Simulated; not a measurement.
## Liquid K2Si2O5 (108 atoms) by DFT dynamics

What local order and mobility does K2Si2O5 (108 atoms) show in DFT dynamics?

Method: Kohn-Sham DFT, PBE, PAW (set soft_2), plane waves.

## (1) Set-up

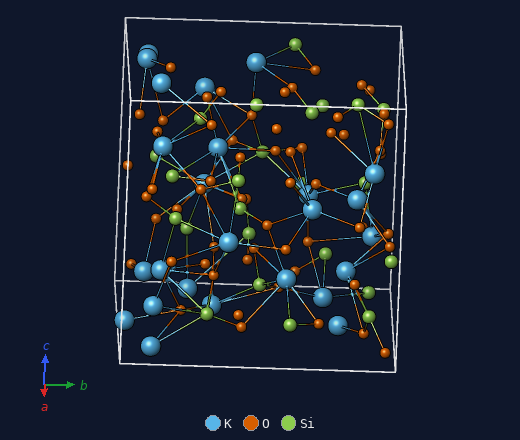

The starting structure, seen slightly off an axis (potassium blue, oxygen orange, silicon green). Bonds to atoms that aren't drawn are left out. Some periodic images of atoms are drawn too.

The cell holds 108 atoms: 24 K, 60 O and 24 Si. Cell: a = 12.519 Å, b = 12.519 Å, c = 12.519 Å, α = 90.0°, β = 90.0°, γ = 90.0°. 108 atoms (24 K, 60 O, 24 Si) packed at random in a cube at 2.18 g/cm³ and pushed apart as soft spheres, cations and anions kept from their own kind; a start for melting by ab initio MD, not an equilibrated structure.

What the set-up can't give: Sampling is at Γ alone, for a cell whose shortest periodic width is 13 Å.

## (2) Single point at the start

The forces at the start show how far the geometry lies from a minimum of this functional.

File input.yaml:

```yaml
crystal:
  lattice:
    - [12.5191, 0.0, 0.0]
    - [0.0, 12.5191, 0.0]
    - [0.0, 0.0, 12.5191]
  atoms:
    - { symbol: K, position: [0.08692, 0.29528, 0.77193] }
    - { symbol: K, position: [0.00579, 0.08857, 0.86584] }
    - { symbol: K, position: [0.91203, 0.11475, 0.19575] }
    - { symbol: K, position: [0.37661, 0.34272, 0.03773] }
    - { symbol: K, position: [0.2033, 0.30371, 0.44308] }
    - { symbol: K, position: [0.21788, 0.4738, 0.91419] }
    - { symbol: K, position: [0.23421, 0.07713, 0.92066] }
    - { symbol: K, position: [0.88498, 0.37947, 0.43724] }
    - { symbol: K, position: [0.55435, 0.81907, 0.23801] }
    - { symbol: K, position: [0.67124, 0.1455, 0.25743] }
    - { symbol: K, position: [0.28306, 0.91771, 0.28781] }
    - { symbol: K, position: [0.59266, 0.84857, 0.52247] }
    - { symbol: K, position: [0.56614, 0.02359, 0.02899] }
    - { symbol: K, position: [0.77037, 0.90244, 0.67891] }
    - { symbol: K, position: [0.49372, 0.80052, 0.01154] }
    - { symbol: K, position: [0.78053, 0.11607, 0.00077] }
    - { symbol: K, position: [0.75914, 0.6827, 0.53173] }
    - { symbol: K, position: [0.79671, 0.1303, 0.76657] }
    - { symbol: K, position: [0.6902, 0.60048, 0.24316] }
    - { symbol: K, position: [0.25983, 0.68099, 0.43081] }
    - { symbol: K, position: [0.36817, 0.3433, 0.63296] }
    - { symbol: K, position: [0.36363, 0.09323, 0.1536] }
    - { symbol: K, position: [0.08252, 0.26216, 0.00473] }
    - { symbol: K, position: [0.26685, 0.74818, 0.04477] }
    - { symbol: O, position: [0.0091, 0.65151, 0.06018] }
    - { symbol: O, position: [0.90747, 0.29993, 0.88803] }
    - { symbol: O, position: [0.41351, 0.20249, 0.40868] }
    - { symbol: O, position: [0.32274, 0.79885, 0.68331] }
    - { symbol: O, position: [0.75334, 0.44276, 0.07582] }
    - { symbol: O, position: [0.59956, 0.31467, 0.57819] }
    - { symbol: O, position: [0.06773, 0.40398, 0.56822] }
    - { symbol: O, position: [0.31001, 0.85637, 0.87005] }
    - { symbol: O, position: [0.56675, 0.11503, 0.74956] }
    - { symbol: O, position: [0.55873, 0.6006, 0.68571] }
    - { symbol: O, position: [0.38067, 0.58268, 0.1137] }
    - { symbol: O, position: [0.27482, 0.02151, 0.52591] }
    - { symbol: O, position: [0.91443, 0.53573, 0.88322] }
    - { symbol: O, position: [0.1886, 0.46577, 0.70346] }
    - { symbol: O, position: [0.19279, 0.68842, 0.23195] }
    - { symbol: O, position: [0.46996, 0.92771, 0.67339] }
    - { symbol: O, position: [0.91634, 0.96238, 0.0464] }
    - { symbol: O, position: [0.19832, 0.14523, 0.67617] }
    - { symbol: O, position: [0.38217, 0.60325, 0.87454] }
    - { symbol: O, position: [0.8383, 0.84407, 0.27741] }
    - { symbol: O, position: [0.76313, 0.33371, 0.27245] }
    - { symbol: O, position: [0.67686, 0.97099, 0.37409] }
    - { symbol: O, position: [0.58897, 0.22561, 0.08162] }
    - { symbol: O, position: [0.5951, 0.57015, 0.92324] }
    - { symbol: O, position: [0.07597, 0.94285, 0.53651] }
    - { symbol: O, position: [0.87022, 0.75744, 0.92135] }
    - { symbol: O, position: [0.87126, 0.27158, 0.63028] }
    - { symbol: O, position: [0.36408, 0.05439, 0.74914] }
    - { symbol: O, position: [0.15901, 0.05285, 0.11521] }
    - { symbol: O, position: [0.09314, 0.65656, 0.5562] }
    - { symbol: O, position: [0.35656, 0.5528, 0.62471] }
    - { symbol: O, position: [0.66074, 0.74209, 0.79519] }
    - { symbol: O, position: [0.48711, 0.48481, 0.29245] }
    - { symbol: O, position: [0.07747, 0.88836, 0.25675] }
    - { symbol: O, position: [0.76833, 0.07882, 0.56498] }
    - { symbol: O, position: [0.88131, 0.85229, 0.50752] }
    - { symbol: O, position: [0.5414, 0.93504, 0.83619] }
    - { symbol: O, position: [0.44334, 0.70117, 0.53087] }
    - { symbol: O, position: [0.93123, 0.42445, 0.17712] }
    - { symbol: O, position: [0.80949, 0.94427, 0.88093] }
    - { symbol: O, position: [0.80323, 0.72059, 0.11319] }
    - { symbol: O, position: [0.66022, 0.5239, 0.43638] }
    - { symbol: O, position: [0.91298, 0.58724, 0.42534] }
    - { symbol: O, position: [0.17896, 0.47265, 0.15131] }
    - { symbol: O, position: [0.33854, 0.34469, 0.24668] }
    - { symbol: O, position: [0.97761, 0.17278, 0.38661] }
    - { symbol: O, position: [0.42563, 0.15827, 0.95017] }
    - { symbol: O, position: [0.97379, 0.09238, 0.65834] }
    - { symbol: O, position: [0.72357, 0.88739, 0.0568] }
    - { symbol: O, position: [0.07127, 0.46226, 0.34816] }
    - { symbol: O, position: [0.88837, 0.59434, 0.67168] }
    - { symbol: O, position: [0.05683, 0.89406, 0.77157] }
    - { symbol: O, position: [0.20996, 0.13424, 0.30651] }
    - { symbol: O, position: [0.77186, 0.41295, 0.72573] }
    [... 24 atom lines left out ...]
    - { symbol: Si, position: [0.86145, 0.97247, 0.37605] }
    - { symbol: Si, position: [0.15364, 0.51189, 0.55509] }
    - { symbol: Si, position: [0.48366, 0.67516, 0.8128] }
    - { symbol: Si, position: [0.05276, 0.13062, 0.49511] }
    - { symbol: Si, position: [0.76871, 0.31463, 0.12626] }
    - { symbol: Si, position: [0.05354, 0.75828, 0.14362] }
kpoints:
  mp_grid: { grid: [1, 1, 1] }
hamiltonian:
  xc: pbe
scf:
  occupations: { method: fermi_dirac, width: 0.259 }
output:
  forces: true
```

On the command line:

```console
$ dft run input.yaml --threads 32 --pin off --max-ram 143360MiB --backend cuda --events-out ev --progress --plain --runs-dir out
```

Numbers of over 12 decimals in the logs are rounded to 6 here.

Log:

```text
band count auto-derived: 477 (N_el = 672.0; filled up to band 336; 444 by the electrons, moments and atoms)
Engine: dft, aarch64-unknown-linux-gnu
Pseudopotentials: kind: paw
Pseudopotential: K, paw, valence charge 9, recommended cutoff 420 eV (normal), K.paw
Pseudopotential: O, paw, valence charge 6, recommended cutoff 420 eV (normal), O.paw
Pseudopotential: Si, paw, valence charge 4, recommended cutoff 420 eV (normal), Si.paw
[... 5 lines on functional and potentials left out ...]
device memory: the entry about to start is reckoned to put 4.9 GiB on a device that reports 182.5 GiB free
GPU FFT provider: cuFFT
GPU libraries: cuBLAS 13.8.1, cuFFT 12.4.0, cuSOLVER 12.3.2
GPU matrix products: emulated (plane waves: as basis.precision tells), large ones in fixed point in workspaces of 1.00 GiB
Crystal: 108 atoms, lattice volume = 1962.092 Å³
Basis set: ecut = 420 eV, 38401 PW (Γ), exchange–correlation on 180×180×180 points (8 copies of the dense FFT grid, shifted against one another)
Bands: 477, of which v1, the nominal top of the filled ones, is band 336 counted from 1 (335 counted from 0)
Symmetry: 1 space group operations
Space group: P1 (ITA 1), of the structure as read, at distance tolerance 1.3e-4 Å
k-points: 1
[... 7 lines on functional and potentials left out ...]
Initial density: superposition of atomic densities (neutral atoms: chi_scale 0, normalization atom), corrected by the library's trained network
Initial wavefunctions: pseudopotential atomic-orbital guess
GPU buffer pool allocated for 729000 grid points (all kernels)
GPU transforms: local potential and band sums: pruned to the plane-wave sphere, on 81×81×81
Functional: x = pbe(κ = 0.804, μ = 0.219515), c = pbe(β = 0.066725)
SCF iter   1: F=—  HF=-86110.885665 eV  |F-HF|=—  |Δ(HF+E_count)|=         —  Δρ=1.65e-2  dr2=9.50e0  ethr=1.77e-3  ⟨swp⟩=9.0  Hψ=2443  notcnv=0
preconditioner: auto → LDOS  [metal: Δε(μ)=0.016 eV  Ē_g=12.182 eV  σ=0.259 eV  W_gap=0.02  n_scr=388 (ndim 8)  ℏωp=20.9 eV  f_vac=0.067  D(μ)=74.15/eV (n_scr^D=618)  β→1.0]
SCF iter   2: F=—  HF=-86110.431391 eV  |F-HF|=—  |Δ(HF+E_count)|=   4.54e-1  Δρ=6.59e-3  dr2=6.01e-1  ethr=1.41e-3  ⟨swp⟩=1.0  Hψ=549  notcnv=0
SCF iter   3: F=—  HF=-86110.427494 eV  |F-HF|=—  |Δ(HF+E_count)|=   3.90e-3  Δρ=3.56e-3  dr2=1.86e-1  ethr=8.94e-5  ⟨swp⟩=2.0  Hψ=682  notcnv=0
SCF iter   4: F=—  HF=-86110.405955 eV  |F-HF|=—  |Δ(HF+E_count)|=   2.15e-2  Δρ=5.61e-4  dr2=8.54e-3  ethr=2.77e-5  ⟨swp⟩=2.0  Hψ=529  notcnv=0
SCF iter   5: F=—  HF=-86110.405922 eV  |F-HF|=—  |Δ(HF+E_count)|=   3.33e-5  Δρ=2.11e-4  dr2=1.30e-3  ethr=1.27e-6  ⟨swp⟩=2.0  Hψ=695  notcnv=0
SCF iter   6: F=—  HF=-86110.405936 eV  |F-HF|=—  |Δ(HF+E_count)|=   1.42e-5  Δρ=7.52e-5  dr2=1.73e-4  ethr=1.93e-7  ⟨swp⟩=2.0  Hψ=639  notcnv=0
SCF iter   7: F=—  HF=-86110.409746 eV  |F-HF|=—  |Δ(HF+E_count)|=   3.81e-3  Δρ=2.71e-5  dr2=2.16e-5  ethr=2.57e-8  ⟨swp⟩=2.0  Hψ=731  notcnv=0
SCF iter   8: F=—  HF=-86110.409749 eV  |F-HF|=—  |Δ(HF+E_count)|=   3.25e-6  Δρ=9.80e-6  dr2=2.80e-6  ethr=3.22e-9  ⟨swp⟩=3.0  Hψ=724  notcnv=0
SCF iter   9: F=-86110.409749 eV  HF=-86110.409749 eV  |F-HF|=1.51e-7  |Δ(HF+E_count)|=   4.91e-8  Δρ=3.41e-6  dr2=2.86e-7  ethr=1.49e-10  ⟨swp⟩=4.0  Hψ=1167  notcnv=0
SCF 1 converged in 9 iterations: F = -86110.409749 eV  dr2 = 2.86e-7
  greatest PAW one-centre occupation: 0.988 electrons in one spin orbital (limit 2), on the K atom at site 2 (counted from 0), in its partial waves of l = 0
SCF converged after 9 iterations
Free energy (F): -86110.409749 eV
Harris-Foulkes:  -86110.409749 eV  (|F-HF|=1.51e-7)
Internal energy: -86095.281310 eV  (E = F + TS)
E sigma→0 (E₀):  -86102.845529 eV
Entropy (-TS):   -15.128439 eV (-140.078 meV/atom)
Fermi energy:    3.342938 eV
--- Per-component energies (eV) ---
  E_band       = -4068.556623
  E_kinetic    = 17226.389022
  E_local      = -40211.220864  (includes V_loc(G=0)·N_el)
  E_nonlocal   = 3776.362667
  E_hartree    = 14249.621126
  E_xc         = -8880.024185
  E_vxc        = -10568.917415  (∫ρ·V_xc dr)
  E_paw        = -40461.266870  (= ΣΔE_a)
  E_vpaw       = -2790.546860  (= ΣTr[D̂ρ^β])
  E_aug_tail   = 0.137934  (compensation charges beyond the density's cutoff)
  E_ewald      = -31795.280140
  E_smearing   = -15.128439  (= −TS)
  E_closure    = -0.000000  (closes the sum)
  Σ components = -86110.409749   (vs F -86110.409749, Δ=0.00e0)
--- Forces (eV/Å), atoms counted from 1 ---
[... 108 lines of forces left out ...]
  max |Σ_I F_I| component: 3.24e-4 eV/Å
```

Elapsed: 1.8 s, on 1 × NVIDIA GB200 with 32 threads of Arm Neoverse V2, shared host; peak memory 1.5 GiB.

That memory is the host's; the program planned up to 4.9 GiB on the GPU. Forces of this run were stored rounded, and per-atom blocks of the log weren't kept.

Read from the output:

```
free energy            : -86110.4097 eV
free energy per atom   : -797.3186 eV/atom
SCF cycles             : 9
r.m.s. force component : 1.796 eV/Å
longest force          : 6.802 eV/Å
Fermi energy           : 3.343 eV
```

The r.m.s. force component of 1.8 eV/Å sets the starting point.

Length of the force by element:

| element | coordination | atoms | mean length of the force (eV/Å) | spread | least | most |
| --- | --- | --- | --- | --- | --- | --- |
| K | all | 24 | 1.27 | 0.353 | 0.474 | 1.91 |
| O | all | 60 | 2.67 | 1.23 | 0.382 | 6.04 |
| Si | all | 24 | 4.22 | 1.56 | 0.814 | 6.80 |

## (3) Melting at 3000 K

The random start is held at a high temperature, to make it forget its packing.

input.yaml: that of step 2 with these lines changed.

```diff
@@ -15 +15,8 @@
   forces: true
+md:
+  timestep: 1.5
+  n_steps: 580
+  ensemble: nvt_langevin
+  temperature: 3000
+  initial_velocities: maxwell_boltzmann
+  seed: 2544
```

Log:

```text
Warning: md: disabling space-group detection — thermal motion breaks the input geometry's symmetry, so no spatial operation reduces the k-mesh or symmetrises the density; time reversal is kept, so that k and −k are solved as one point where they differ and the mesh holds both, and exact exchange and, on two spinor components, a DFT+U term hold to it where the run has them: [...]
[...]
Crystal: 108 atoms, lattice volume = 1962.092 Å³
Basis set: ecut = 420 eV, 38401 PW (Γ), exchange–correlation on 180×180×180 points (8 copies of the dense FFT grid, shifted against one another)
Bands: 477, of which v1, the nominal top of the filled ones, is band 336 counted from 1 (335 counted from 0)
Symmetry: 1 space group operations
k-points: 1
[...]
SCF iter   1: F=—  HF=-86110.885666 eV  |F-HF|=—  |Δ(HF+E_count)|=         —  Δρ=1.65e-2  dr2=9.50e0  ethr=1.77e-3  ⟨swp⟩=9.0  Hψ=2443  notcnv=0
[...]
SCF iter   2: F=—  HF=-86110.431386 eV  |F-HF|=—  |Δ(HF+E_count)|=   4.54e-1  Δρ=6.59e-3  dr2=6.01e-1  ethr=1.41e-3  ⟨swp⟩=1.0  Hψ=549  notcnv=0
[...]
SCF iter  10: F=-86110.409749 eV  HF=-86110.409749 eV  |F-HF|=2.78e-8  |Δ(HF+E_count)|=   3.74e-8  Δρ=1.36e-6  dr2=4.84e-8  ethr=1.49e-11  ⟨swp⟩=4.0  Hψ=1180  notcnv=0
SCF 1 converged in 10 iterations: F = -86110.409749 eV  dr2 = 4.84e-8
[...]
md step     0: t =     0.00 fs  T =  2972.2 K  F+E_penalty+E_count = -86110.40974907 eV  E_kin = 41.492460 eV  (10 SCF iters)
[... from here on, the SCF cycles and remarks between the steps are left out ...]
md step    30: t =    45.00 fs  T =  5757.7 K  F+E_penalty+E_count = -86163.95551300 eV  E_kin = 80.378297 eV  (13 SCF iters)
md step    66: t =    99.00 fs  T =  5001.1 K  F+E_penalty+E_count = -86181.73816148 eV  E_kin = 69.816439 eV  (11 SCF iters)
md step   102: t =   153.00 fs  T =  4726.0 K  F+E_penalty+E_count = -86206.66856990 eV  E_kin = 65.975509 eV  (9 SCF iters)
md step   138: t =   207.00 fs  T =  4363.6 K  F+E_penalty+E_count = -86217.66964957 eV  E_kin = 60.916631 eV  (12 SCF iters)
md step   174: t =   261.00 fs  T =  3822.9 K  F+E_penalty+E_count = -86228.96502798 eV  E_kin = 53.367344 eV  (9 SCF iters)
md step   210: t =   315.00 fs  T =  3442.6 K  F+E_penalty+E_count = -86233.51671414 eV  E_kin = 48.058567 eV  (13 SCF iters)
md step   246: t =   369.00 fs  T =  3363.7 K  F+E_penalty+E_count = -86239.55348352 eV  E_kin = 46.958134 eV  (10 SCF iters)
md step   282: t =   423.00 fs  T =  2961.7 K  F+E_penalty+E_count = -86241.96618238 eV  E_kin = 41.345176 eV  (9 SCF iters)
md step   318: t =   477.00 fs  T =  3064.7 K  F+E_penalty+E_count = -86248.31621093 eV  E_kin = 42.783369 eV  (9 SCF iters)
md step   354: t =   531.00 fs  T =  3409.8 K  F+E_penalty+E_count = -86250.19014779 eV  E_kin = 47.600454 eV  (9 SCF iters)
md step   390: t =   585.00 fs  T =  3424.4 K  F+E_penalty+E_count = -86261.63421681 eV  E_kin = 47.804230 eV  (13 SCF iters)
md step   426: t =   639.00 fs  T =  3011.8 K  F+E_penalty+E_count = -86257.04134947 eV  E_kin = 42.044840 eV  (10 SCF iters)
md step   450: t =   675.00 fs  T =  3749.7 K  F+E_penalty+E_count = -86265.79245954 eV  E_kin = 52.346105 eV  (13 SCF iters)
md step   456: t =   684.00 fs  T =  3139.3 K  F+E_penalty+E_count = -86256.45838598 eV  E_kin = 43.824417 eV  (9 SCF iters)
md step   462: t =   693.00 fs  T =  2993.0 K  F+E_penalty+E_count = -86255.85703979 eV  E_kin = 41.782542 eV  (10 SCF iters)
md step   468: t =   702.00 fs  T =  3031.3 K  F+E_penalty+E_count = -86256.29425052 eV  E_kin = 42.316851 eV  (10 SCF iters)
md step   474: t =   711.00 fs  T =  3204.0 K  F+E_penalty+E_count = -86260.02022545 eV  E_kin = 44.728645 eV  (8 SCF iters)
md step   480: t =   720.00 fs  T =  2966.2 K  F+E_penalty+E_count = -86261.15162326 eV  E_kin = 41.408324 eV  (11 SCF iters)
md step   486: t =   729.00 fs  T =  2985.2 K  F+E_penalty+E_count = -86261.16821771 eV  E_kin = 41.674120 eV  (8 SCF iters)
md step   492: t =   738.00 fs  T =  3019.9 K  F+E_penalty+E_count = -86262.06721937 eV  E_kin = 42.157918 eV  (9 SCF iters)
md step   498: t =   747.00 fs  T =  2878.8 K  F+E_penalty+E_count = -86259.92633942 eV  E_kin = 40.187684 eV  (9 SCF iters)
md step   504: t =   756.00 fs  T =  2648.5 K  F+E_penalty+E_count = -86257.05283618 eV  E_kin = 36.973427 eV  (11 SCF iters)
md step   510: t =   765.00 fs  T =  2955.7 K  F+E_penalty+E_count = -86260.04682690 eV  E_kin = 41.262064 eV  (13 SCF iters)
[...]
md step   546: t =   819.00 fs  T =  2723.0 K  F+E_penalty+E_count = -86260.75351888 eV  E_kin = 38.012605 eV  (9 SCF iters)
md step   552: t =   828.00 fs  T =  2931.1 K  F+E_penalty+E_count = -86265.87914550 eV  E_kin = 40.918278 eV  (9 SCF iters)
md step   558: t =   837.00 fs  T =  2988.0 K  F+E_penalty+E_count = -86265.86121895 eV  E_kin = 41.712425 eV  (9 SCF iters)
md step   564: t =   846.00 fs  T =  3157.6 K  F+E_penalty+E_count = -86265.90055519 eV  E_kin = 44.080059 eV  (9 SCF iters)
md step   570: t =   855.00 fs  T =  2813.1 K  F+E_penalty+E_count = -86260.49246040 eV  E_kin = 39.271619 eV  (13 SCF iters)
md step   576: t =   864.00 fs  T =  2680.5 K  F+E_penalty+E_count = -86257.83496373 eV  E_kin = 37.419564 eV  (10 SCF iters)
md step   579: t =   868.50 fs  T =  2810.9 K  F+E_penalty+E_count = -86257.88044366 eV  E_kin = 39.241077 eV  (9 SCF iters)
md step   580: t =   870.00 fs  T =  2808.9 K  F+E_penalty+E_count = -86258.44849332 eV  E_kin = 39.211943 eV  (11 SCF iters)
SCF converged after 11 iterations
Free energy (F): -86258.448493 eV
[...]
Internal energy: -86255.640915 eV  (E = F + TS)
E sigma→0 (E₀):  -86257.044704 eV
Entropy (-TS):   -2.807578 eV (-25.996 meV/atom)
Fermi energy:    3.888743 eV
[...]
--- Forces (eV/Å), atoms counted from 1 ---
[... 108 lines of forces left out ...]
  max |Σ_I F_I| component: 1.32e-4 eV/Å
--- MD trajectory: 580 steps, t = 0.0 → 870.0 fs ---
  final state: T = 2808.9 K   F+E_penalty+E_count = -86258.44849332 eV   E_kin = 39.211943 eV
```

Run time: 4.6 min. Hardware: 1 × NVIDIA GB200 with 32 threads; peak memory 1.5 GiB.

That memory is the host's.

The program notes that it switched symmetry off.

The trajectory, sampled:

| time (fs) | T (K) | potential (meV/atom) |
| --- | --- | --- |
| 0.0 | 2972 | 0.0 |
| 63.0 | 5040 | -488.5 |
| 117.0 | 4783 | -729.9 |
| 180.0 | 4220 | -954.5 |
| 243.0 | 3738 | -1049.6 |
| 297.0 | 3512 | -1124.8 |
| 351.0 | 3155 | -1160.5 |
| 414.0 | 3029 | -1193.7 |
| 468.0 | 3308 | -1292.9 |
| 531.0 | 3410 | -1294.3 |
| 579.0 | 3200 | -1365.9 |
| 639.0 | 3012 | -1357.7 |
| 702.0 | 3031 | -1350.8 |
| 756.0 | 2649 | -1357.8 |
| 810.0 | 2668 | -1412.5 |
| 870.0 | 2809 | -1370.7 |

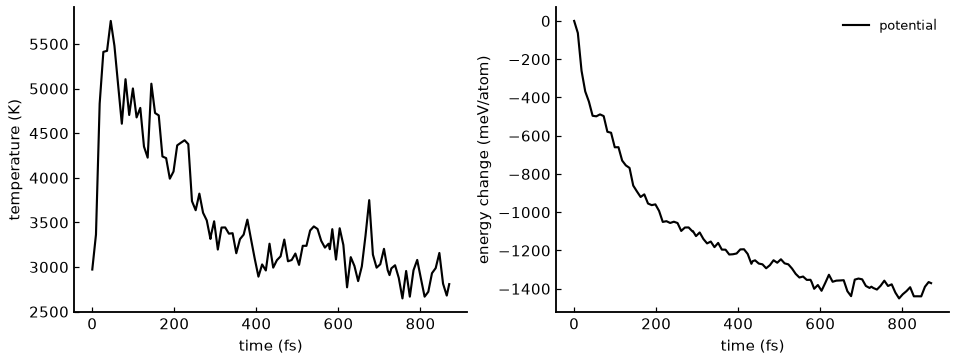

Temperature and energies against time.

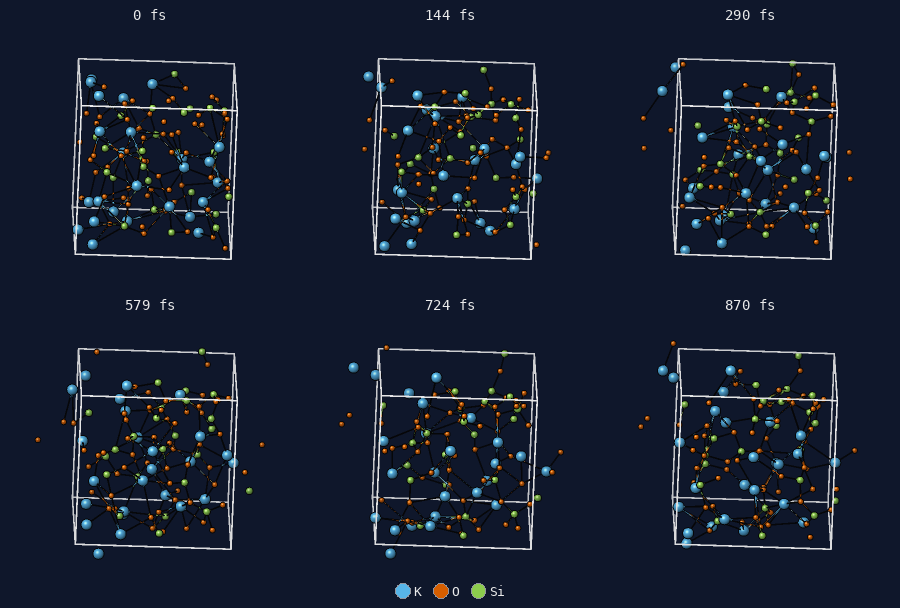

6 frames of the run. Bonds to atoms that aren't drawn are left out.

Mean square displacement from the first frame to the last: K 6.6 Å², O 7.5 Å², Si 4.2 Å².

Table of mean square displacement by time lag:

| time lag (fs) | K (Å²) | O (Å²) | Si (Å²) |
| --- | --- | --- | --- |
| 2 | 4.7e-4 | 0.00128 | 7.2e-4 |
| 56 | 0.456 | 0.689 | 0.368 |
| 92 | 0.924 | 1.10 | 0.619 |
| 146 | 1.57 | 1.62 | 0.944 |
| 200 | 2.11 | 2.09 | 1.24 |
| 236 | 2.43 | 2.40 | 1.44 |
| 290 | 2.88 | 2.84 | 1.68 |
| 344 | 3.36 | 3.20 | 1.86 |
| 380 | 3.64 | 3.41 | 1.96 |
| 435 | 4.01 | 3.70 | 2.08 |

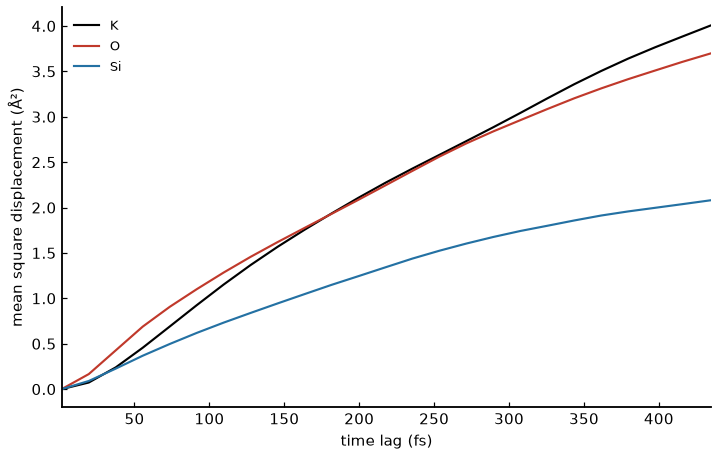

Mean square displacement, plotted against time lag.

Over the second half of 870 fs the temperature averages 3085 K with swings of 242 K r.m.s. From first frame to last O has the largest mean square displacement, 7.5 Å² at the end; the farthest move is 6.63 Å. By the end of the lags followed (0.43 ps), the least mobile element has a mean square displacement of 2.1 Å², too little over such short lags to show that the memory of the start is lost. The run spans 0.87 ps, too short for its means to be equilibrium values.

(Part 1 of 6 ends here.)

[Logs are printed without paths, hosts, clocks, repeated set-up lines and the standing remarks that a program may print on its own settings, such as how far it seeks lower states.]

[Hosts, paths, dates, database ids (printed as entryN), source tags and the programs' standing remarks are cut or masked in the printed files.]
